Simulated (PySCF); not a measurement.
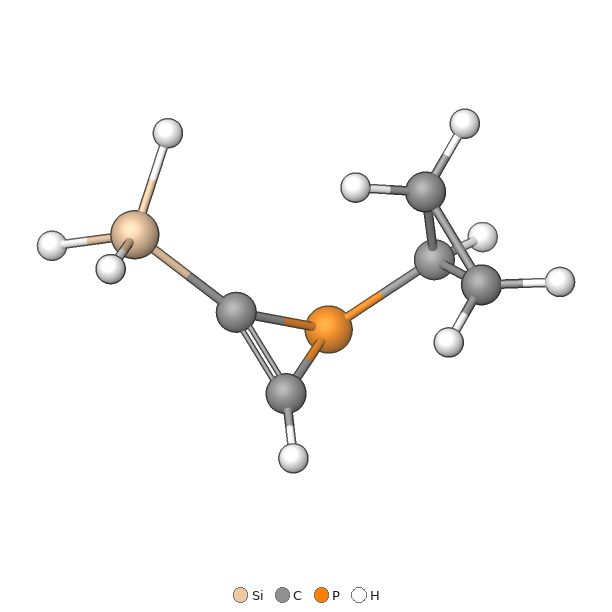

Computed geometry: GFN2-xTB optimisation. No frequency run is at hand to confirm it as a minimum. Method: B3LYP/pcJ-1, gas phase (PySCF 2.14.0).

### What is the dipole moment?

1.23 D.

The geometry is semi-empirical. Around P, Si such bond lengths and angles can be off by a tenth of an ångström or more and by several degrees, and values that hang on the shape move with them.

Run time: the B3LYP/pcJ-1 indirect spin-spin coupling run behind this (16 atoms in its input) took 97 s of wall time on one thread of Arm Neoverse V1, with a peak memory of 1.2 GiB. The host was shared, so the time is rough.
